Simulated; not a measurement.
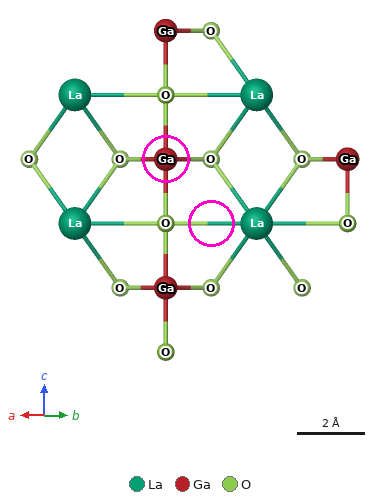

Perfect LaGaO3. Style: ball-and-stick. Shown: the atoms within 5.2 Å of one point, in a slice 3.4 Å thick across the line of sight, along [110].

Level of theory: DFT, PBEsol, PAW, plane waves. (plane-wave cutoff 420 eV; k-point mesh 1 × 1 × 1; mesh shifted by (0.25, 0.25, 0.25); collinear spin) Fermi-Dirac smearing of 0.01 eV. The axes drawn are those of the host's conventional cell.

A gallium atom is replaced by lanthanum and an extra gallium atom is put between the host's atoms (an interstitial), the two sites 2.7 Å apart at the ringed places, in charge state 0. The supercell has 40 sites, and the atoms are relaxed at the host's cell.

### Predict the relaxed surroundings of the defect.

In the host the Ga atom has 6 O at 1.93 Å; the La atom ends with 6 O at 2.18 to 2.34 Å. The Ga atom starts at a place that has, in the undisturbed host, about 2 La at 1.93 to 1.94 Å, 4 O at 1.93 Å around it and ends with 2 O at 1.91 to 1.96 Å. Of the host's atoms, an oxygen atom moves furthest from its site, by 1.00 Å. The La atom itself moves about 0.34 Å from where it was put, the exact value depending on how a shift of the host is counted. The Ga atom itself moves about 0.71 Å from where it was put, the exact value depending on how a shift of the host is counted. The cell's net moment is 1.00 μB.

The relaxed defect, seen from the same direction:

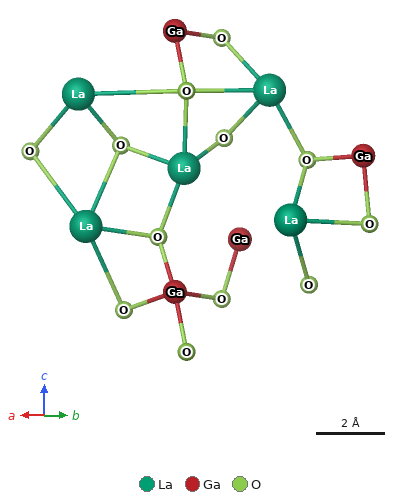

Limits of the set-up: the periodic images lie only 7.7 Å apart, so the values are limited by the cell's size.

The run behind this (41 atoms in its input, 3 SCF iterations) took 35 s of wall time on one NVIDIA GB300 GPU, with 8 threads of Arm Neoverse V2. Launch command: `dft run in.yaml --threads 8 --pin off --max-ram 118750MiB --runs-dir r --events-out ev --progress --plain --backend cuda --devices 0,`. The machine was shared, and the program was a development build.
